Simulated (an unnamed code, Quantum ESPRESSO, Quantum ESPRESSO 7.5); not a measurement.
**B chain with one bond drawn out by 0.3 Å: ballistic transmission**

Wanted: the transmission near the Fermi level and the conductance of this junction: B chain with one bond drawn out by 0.3 Å.

Method: plane-wave DFT, PBE, GBRV ultrasoft pseudopotentials (cross-check by the unnamed code with PAW datasets), in Quantum ESPRESSO 7.5.

### Step 1. Set-up

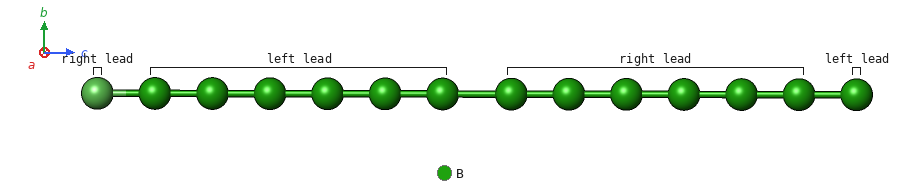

The starting structure, seen from the side, with the c axis across the page (boron green). Some periodic images of atoms are drawn too.

The cell holds 12 atoms: 12 B. Its edges and angles: a = 7.500 Å, b = 7.500 Å, c = 18.900 Å, α = 90.0°, β = 90.0°, γ = 90.0°. Regions: left lead, 6 atoms (6 B); right lead, 6 atoms (6 B). Vacuum lies along a and b. The structure is stacked along c, and the current runs across the ab planes.

### Step 2. SCF with pw.x

One periodic cell holds a stretch of lead, the junction and more lead; the atoms stay as built.

The input, scf.in:

```
&control
  prefix = 'scf'
  outdir = './out'
  pseudo_dir = './pseudo'
  calculation = 'scf'
  tprnfor = .true.
/
&system
  ibrav = 0
  nat = 12
  ntyp = 1
  ecutwfc = 34
  ecutrho = 170
  occupations = 'smearing'
  smearing = 'mv'
  degauss = 0.01
/
&electrons
  conv_thr = 1e-07
  mixing_beta = 0.25
  electron_maxstep = 120
  mixing_mode = 'local-TF'
/
ATOMIC_SPECIES
  B   10.8100  b_pbe_v1.4.uspp.F.UPF
CELL_PARAMETERS angstrom
  7.50000000000000 0.00000000000000 0.00000000000000
  0.00000000000000 7.50000000000000 0.00000000000000
  0.00000000000000 0.00000000000000 18.90000000000000
ATOMIC_POSITIONS crystal
  B   0.500000000000 0.500000000000 0.000000000000
  B   0.500000000000 0.500000000000 0.082010582011
  B   0.500000000000 0.500000000000 0.164021164021
  B   0.500000000000 0.500000000000 0.246031746032
  B   0.500000000000 0.500000000000 0.328042328042
  B   0.500000000000 0.500000000000 0.410052910053
  B   0.500000000000 0.500000000000 0.507936507937
  B   0.500000000000 0.500000000000 0.589947089947
  B   0.500000000000 0.500000000000 0.671957671958
  B   0.500000000000 0.500000000000 0.753968253968
  B   0.500000000000 0.500000000000 0.835978835979
  B   0.500000000000 0.500000000000 0.917989417989
K_POINTS automatic
  1 1 3 0 0 0
```

On the command line:

```sh
$ OMP_NUM_THREADS=1 mpirun -n 2 pw.x -nk 1 -in scf.in > scf.out
```

What it wrote:

```text
Program PWSCF v.7.5 starts
[citation notice left out]

     Parallel version (MPI & OpenMP), running on       2 processor cores
     Number of MPI processes:                 2
     Threads/MPI process:                     1

     MPI processes distributed on     1 nodes
[...]
Current dimensions of program PWSCF are:
     Max number of different atomic species (ntypx) = 10
     Max number of k-points (npk) =  40000
     Max angular momentum in pseudopotentials (lmaxx) =  4
     Message from routine setup:
     using ibrav=0 with symmetry is DISCOURAGED, use correct ibrav instead

     R & G space division:  proc/nbgrp/npool/nimage =       2
     Subspace diagonalization in iterative solution of the eigenvalue problem:
     a serial algorithm will be used

     Parallelization info
     --------------------
     sticks:   dense  smooth     PW     G-vecs:    dense   smooth      PW
     Min        1354    1088    276               134222    96110   12418
     Max        1355    1089    277               134235    96119   12425
     Sum        2709    2177    553               268457   192229   24843

     Using Slab Decomposition

     bravais-lattice index     =            0
     lattice parameter (alat)  =      14.1729  a.u.
     unit-cell volume          =    7174.3231 (a.u.)^3
     number of atoms/cell      =           12
     number of atomic types    =            1
     number of electrons       =        36.00
     number of Kohn-Sham states=           22
     kinetic-energy cutoff     =      34.0000  Ry
     charge density cutoff     =     170.0000  Ry
     scf convergence threshold =      1.0E-07
     mixing beta               =       0.2500
     number of iterations used =            8  local-TF  mixing
     Exchange-correlation=  SLA  PW   PBX  PBC
                           (   1   4   3   4   0   0   0)

     celldm(1)=  14.172946  celldm(2)=   0.000000  celldm(3)=   0.000000
     celldm(4)=   0.000000  celldm(5)=   0.000000  celldm(6)=   0.000000

     crystal axes: (cart. coord. in units of alat)
               a(1) = (   1.000000   0.000000   0.000000 )
               a(2) = (   0.000000   1.000000   0.000000 )
               a(3) = (   0.000000   0.000000   2.520000 )

     reciprocal axes: (cart. coord. in units 2 pi/alat)
               b(1) = (  1.000000  0.000000  0.000000 )
               b(2) = (  0.000000  1.000000  0.000000 )
               b(3) = (  0.000000  0.000000  0.396825 )

     PseudoPot. # 1 for B  read from file:
     ./pseudo/b_pbe_v1.4.uspp.F.UPF
     Pseudo is Ultrasoft + core correction, Zval =  3.0
     Generated by new atomic code, or converted to UPF format
     Using radial grid of  781 points,  4 beta functions with:
                l(1) =   0
                l(2) =   0
                l(3) =   1
                l(4) =   1
     Q(r) pseudized with  8 coefficients,  rinner =    1.100   1.100   1.100

     atomic species   valence    mass     pseudopotential
     B                 3.00    10.81000     B ( 1.00)

      8 Sym. Ops. (no inversion) found

   Cartesian axes

     site n.     atom                  positions (alat units)
         1        B      tau(   1) = (   0.5000000   0.5000000   0.0000000  )
         2        B      tau(   2) = (   0.5000000   0.5000000   0.2066667  )
         3        B      tau(   3) = (   0.5000000   0.5000000   0.4133333  )
         4        B      tau(   4) = (   0.5000000   0.5000000   0.6200000  )
         5        B      tau(   5) = (   0.5000000   0.5000000   0.8266667  )
         6        B      tau(   6) = (   0.5000000   0.5000000   1.0333333  )
         7        B      tau(   7) = (   0.5000000   0.5000000   1.2800000  )
         8        B      tau(   8) = (   0.5000000   0.5000000   1.4866667  )
         9        B      tau(   9) = (   0.5000000   0.5000000   1.6933333  )
        10        B      tau(  10) = (   0.5000000   0.5000000   1.9000000  )
        11        B      tau(  11) = (   0.5000000   0.5000000   2.1066667  )
        12        B      tau(  12) = (   0.5000000   0.5000000   2.3133333  )

     number of k points=     2  Marzari-Vanderbilt smearing, width (Ry)=  0.0100
                       cart. coord. in units 2pi/alat
        k(    1) = (   0.0000000   0.0000000   0.0000000), wk =   0.6666667
        k(    2) = (   0.0000000   0.0000000   0.1322751), wk =   1.3333333

     Dense  grid:   268457 G-vectors     FFT dimensions: (  60,  60, 150)

     Smooth grid:   192229 G-vectors     FFT dimensions: (  54,  54, 135)

     Estimated max dynamical RAM per process >     262.78 MB

     Estimated total dynamical RAM >     525.56 MB

     Initial potential from superposition of free atoms

     starting charge      35.9966, renormalised to      36.0000

     negative rho (up, down):  3.643E-07 0.000E+00
     Starting wfcs are   48 randomized atomic wfcs

     total cpu time spent up to now is        2.0 secs

     per-process dynamical memory:   101.1 Mb

     Self-consistent Calculation

     iteration #  1     ecut=    34.00 Ry     beta= 0.25
     Davidson diagonalization with overlap
     ethr =  1.00E-02,  avg # of iterations =  2.0
     Minimization algorithm failed to find Fermi energy: reverting to bisection
     Possible cause: smearing is larger than the electronic band-gap.

     total cpu time spent up to now is        5.8 secs

     total energy              =     -75.60181682 Ry
     estimated scf accuracy    <       1.86654419 Ry

     iteration #  2     ecut=    34.00 Ry     beta= 0.25
[...]
Minimization algorithm failed to find Fermi energy: reverting to bisection
     Possible cause: smearing is larger than the electronic band-gap.

[...]
total energy              =     -75.13574435 Ry
     estimated scf accuracy    <       1.23491100 Ry

     iteration #  3     ecut=    34.00 Ry     beta= 0.25
[...]
Minimization algorithm failed to find Fermi energy: reverting to bisection
     Possible cause: smearing is larger than the electronic band-gap.

[...]
total energy              =     -75.23106452 Ry
     estimated scf accuracy    <       0.21406366 Ry

     iteration #  4     ecut=    34.00 Ry     beta= 0.25
[...]
Minimization algorithm failed to find Fermi energy: reverting to bisection
     Possible cause: smearing is larger than the electronic band-gap.

[...]
total energy              =     -75.18939930 Ry
     estimated scf accuracy    <       0.14513714 Ry

[...]
total energy              =     -75.18228063 Ry
     estimated scf accuracy    <       0.01487565 Ry

     iteration #  8     ecut=    34.00 Ry     beta= 0.25
[...]
Minimization algorithm failed to find Fermi energy: reverting to bisection
     Possible cause: smearing is larger than the electronic band-gap.

[...]
total energy              =     -75.18037665 Ry
     estimated scf accuracy    <       0.04106932 Ry

     iteration #  9     ecut=    34.00 Ry     beta= 0.25
[...]
Minimization algorithm failed to find Fermi energy: reverting to bisection
     Possible cause: smearing is larger than the electronic band-gap.

[...]
total energy              =     -75.18303094 Ry
     estimated scf accuracy    <       0.00321378 Ry

     iteration # 10     ecut=    34.00 Ry     beta= 0.25
[...]
total energy              =     -75.18393281 Ry
     estimated scf accuracy    <       0.00093574 Ry

     iteration # 11     ecut=    34.00 Ry     beta= 0.25
[...]
Minimization algorithm failed to find Fermi energy: reverting to bisection
     Possible cause: smearing is larger than the electronic band-gap.

     negative rho (up, down):  4.920E-05 0.000E+00

[...]
total energy              =     -75.18422272 Ry
     estimated scf accuracy    <       0.00034131 Ry

     iteration # 12     ecut=    34.00 Ry     beta= 0.25
[...]
Minimization algorithm failed to find Fermi energy: reverting to bisection
     Possible cause: smearing is larger than the electronic band-gap.

     negative rho (up, down):  1.315E-05 0.000E+00

[...]
total energy              =     -75.18427256 Ry
     estimated scf accuracy    <       0.00060188 Ry

     iteration # 13     ecut=    34.00 Ry     beta= 0.25
[...]
Minimization algorithm failed to find Fermi energy: reverting to bisection
     Possible cause: smearing is larger than the electronic band-gap.

     negative rho (up, down):  1.702E-07 0.000E+00

[...]
total energy              =     -75.18422641 Ry
     estimated scf accuracy    <       0.00038810 Ry

     iteration # 14     ecut=    34.00 Ry     beta= 0.25
[...]
Minimization algorithm failed to find Fermi energy: reverting to bisection
     Possible cause: smearing is larger than the electronic band-gap.

     negative rho (up, down):  9.587E-07 0.000E+00

[...]
total energy              =     -75.18427202 Ry
     estimated scf accuracy    <       0.00001816 Ry

     iteration # 15     ecut=    34.00 Ry     beta= 0.25
[...]
Minimization algorithm failed to find Fermi energy: reverting to bisection
     Possible cause: smearing is larger than the electronic band-gap.

     negative rho (up, down):  1.297E-07 0.000E+00

[...]
total energy              =     -75.18427664 Ry
     estimated scf accuracy    <       0.00000326 Ry

     iteration # 16     ecut=    34.00 Ry     beta= 0.25
[...]
Minimization algorithm failed to find Fermi energy: reverting to bisection
     Possible cause: smearing is larger than the electronic band-gap.

[...]
total energy              =     -75.18427844 Ry
     estimated scf accuracy    <       0.00001034 Ry

     iteration # 17     ecut=    34.00 Ry     beta= 0.25
[...]
Minimization algorithm failed to find Fermi energy: reverting to bisection
     Possible cause: smearing is larger than the electronic band-gap.

[...]
total energy              =     -75.18427932 Ry
     estimated scf accuracy    <       0.00000138 Ry

     iteration # 18     ecut=    34.00 Ry     beta= 0.25
[...]
Minimization algorithm failed to find Fermi energy: reverting to bisection
     Possible cause: smearing is larger than the electronic band-gap.

[...]
total energy              =     -75.18427973 Ry
     estimated scf accuracy    <       0.00000019 Ry

     iteration # 19     ecut=    34.00 Ry     beta= 0.25
[...]
Minimization algorithm failed to find Fermi energy: reverting to bisection
     Possible cause: smearing is larger than the electronic band-gap.

     negative rho (up, down):  3.687E-06 0.000E+00

[...]
total energy              =     -75.18428000 Ry
     estimated scf accuracy    <       0.00000059 Ry

     iteration # 20     ecut=    34.00 Ry     beta= 0.25
[...]
Minimization algorithm failed to find Fermi energy: reverting to bisection
     Possible cause: smearing is larger than the electronic band-gap.

     negative rho (up, down):  3.204E-06 0.000E+00

[...]
total energy              =     -75.18428005 Ry
     estimated scf accuracy    <       0.00000015 Ry

     iteration # 21     ecut=    34.00 Ry     beta= 0.25
[...]
Minimization algorithm failed to find Fermi energy: reverting to bisection
     Possible cause: smearing is larger than the electronic band-gap.

     negative rho (up, down):  1.850E-06 0.000E+00

[...]
End of self-consistent calculation

          k = 0.0000 0.0000 0.0000 ( 24075 PWs)   bands (ev):

   -12.6018 -12.3752 -12.2995 -11.6772 -11.5048 -10.5295 -10.2617  -9.0599
    -8.8391  -7.6793  -7.5829  -7.0423  -5.4117  -5.4117  -5.0477  -5.0477
    -4.9557  -4.9557  -3.8961  -3.8961  -3.7098  -3.7098

          k = 0.0000 0.0000 0.1323 ( 23994 PWs)   bands (ev):

   -12.5775 -12.4776 -12.1413 -11.8948 -11.2577 -10.8147  -9.9479  -9.4190
    -8.4722  -8.0210  -7.3191  -7.1103  -5.3721  -5.3721  -5.2218  -5.2218
    -4.6914  -4.6914  -4.2914  -4.2914  -3.2390  -3.2389

     the Fermi energy is    -4.5667 ev

!    total energy              =     -75.18428006 Ry
     estimated scf accuracy    <       0.00000003 Ry
     smearing contrib. (-TS)   =       0.00223276 Ry
     internal energy E=F+TS    =     -75.18651282 Ry

     The total energy is F=E-TS. E is the sum of the following terms:
     one-electron contribution =    -113.09598238 Ry
     hartree contribution      =      61.16999584 Ry
     xc contribution           =     -33.27086960 Ry
     ewald contribution        =      10.01034331 Ry

     convergence has been achieved in  21 iterations

     negative rho (up, down):  1.850E-06 0.000E+00

     Forces acting on atoms (cartesian axes, Ry/au):

     atom    1 type  1   force =     0.00000000    0.00000000   -0.00313317
     atom    2 type  1   force =     0.00000000    0.00000000   -0.00472637
     atom    3 type  1   force =     0.00000000    0.00000000    0.00314742
     atom    4 type  1   force =     0.00000000    0.00000000    0.01418915
     atom    5 type  1   force =     0.00000000    0.00000000   -0.01023484
     atom    6 type  1   force =     0.00000000    0.00000000    0.16061291
     atom    7 type  1   force =     0.00000000    0.00000000   -0.16070483
     atom    8 type  1   force =     0.00000000    0.00000000    0.01033245
     atom    9 type  1   force =     0.00000000    0.00000000   -0.01428437
     atom   10 type  1   force =     0.00000000    0.00000000   -0.00312765
     atom   11 type  1   force =     0.00000000    0.00000000    0.00485000
     atom   12 type  1   force =     0.00000000    0.00000000    0.00307930

     Total force =     0.228745     Total SCF correction =     0.000188

[...]
=------------------------------------------------------------------------------=
   JOB DONE.
=------------------------------------------------------------------------------=
```

Elapsed: 67 s, on 2 MPI ranks of Arm Neoverse N1, shared host; peak memory 0.54 GiB.

Numbers from this step:

- free energy: -1022.9342 eV
- Fermi energy: -4.567 eV

The program's own clock; routines nest. Time by routine:

```
  routine  wall time (s)  calls
    PWSCF          65.67      1
electrons          62.84      1
  c_bands           28.7     21
  cegterg          27.85     42
    h_psi          24.24    130
     fftw          23.53   5336
 vloc_psi          20.75    130
  mix_rho          18.43     21
     ffts          11.76   1807
 sum_band           9.06     21
     newd           3.49     22
 v_of_rho           3.13     22
   calbec           2.57    180
      fft           2.01    295
```

The run needed 21 iterations to bring the estimated error under 1e-07 Ry; the largest force on any atom, held or free, is 4.13 eV/Å.

(Continued in part 2 of 4.)

[Logs are printed without paths, hosts, clocks, repeated set-up lines and the standing remarks that a program may print on its own settings, such as how far it seeks lower states.]

[Hosts, paths, dates, database ids (printed as entryN), source tags and the programs' standing remarks are cut or masked in the printed files.]

[Maps of the electrostatic potential energy from the unnamed code leave out the sawtooth potential of an applied field or a dipole correction, so their vacuum need not be flat; planar profiles and work functions include it.]
